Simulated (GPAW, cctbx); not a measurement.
# YPd₃: does the functional change the density? PBE, LDA and revPBE

YPd₃ in the cubic space group Pm3̄m; a = 4.125 Å. The same cell was run with PBE, LDA and revPBE in GPAW, and the bars show how far three structure factors of the conventional cell lie from those by PBE. The cell and the atoms were relaxed with PBE first. Core electrons are frozen as in free atoms.

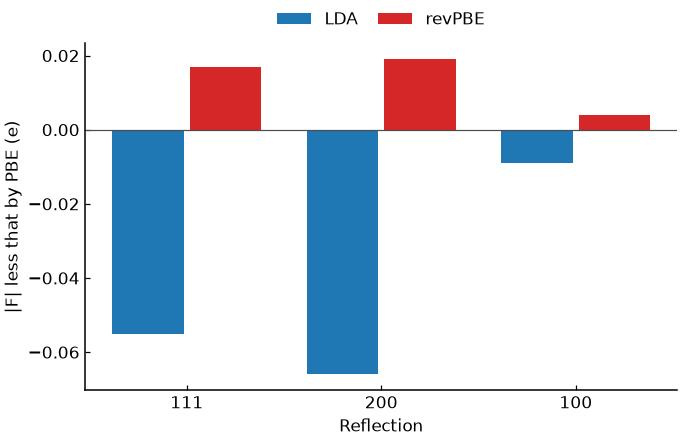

| functional | F(111) (e) | F(200) (e) | F(100) (e) |
| --- | --- | --- | --- |
| PBE | 139.195 | 132.185 | 7.387 |
| LDA | 139.140 | 132.119 | 7.378 |
| revPBE | 139.212 | 132.204 | 7.391 |

The largest difference is −0.066 e, by LDA on 200. For comparison, bonding itself changes |F| of 200 by −0.694 e with PBE, so the choice of functional is a small correction to it. The run says nothing on whether this crystal structure is the stable one.

Values given without a source come from calculations.

Run times and hardware (YPd3), on shared hosts:

| program | run | level | atoms | k-mesh | cutoff | hardware | runs | wall time |
| --- | --- | --- | --- | --- | --- | --- | --- | --- |
| GPAW | SCF and density | PBE | 4 | 6×6×6 | 450 eV | 4 MPI ranks of Arm Neoverse N1 | 1 | 22 s |
| cctbx | structure factors | – | – | – | – | 1 thread of Arm Neoverse N1 | 3 | 0.45 to 0.53 s each |
| GPAW | SCF and density | LDA | 4 | 6×6×6 | 450 eV | 4 MPI ranks of Arm Neoverse N1 | 1 | 25 s |
| GPAW | SCF and density | revPBE | 4 | 6×6×6 | 450 eV | 4 MPI ranks of Arm Neoverse N1 | 1 | 25 s |

Each time is that of one step. Some steps read the files of earlier runs, which need not all be listed here.
